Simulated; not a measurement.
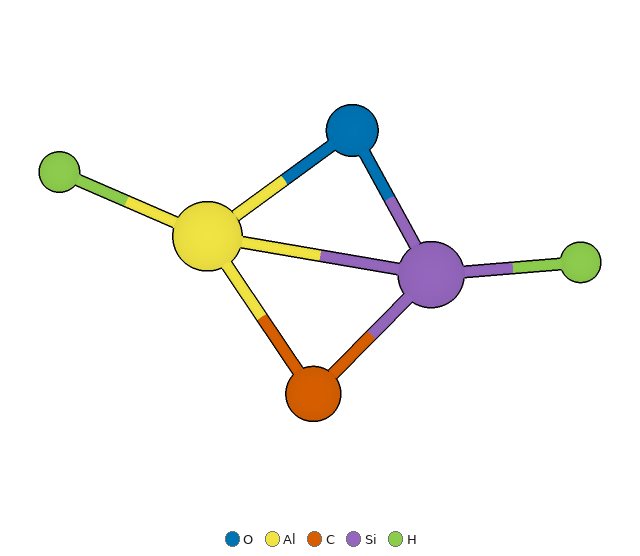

State: charge −1, singlet. The computed structure is the end point of a PBE0-D4/def2-TZVPD optimisation. No frequency run is at hand to confirm it as a minimum. Level of theory: RKS PBE0-D4/def2-TZVPPD.

What does the calculation give?

The species is CH₂AlOSi⁻.
- HOMO energy (Kohn–Sham orbital): −0.56 eV

The PBE0-D4/def2-TZVPPD run behind this (6 atoms in its input) took 3.9 s on 2 threads of Arm Neoverse V2. The host was shared with other jobs. The program was a development build.
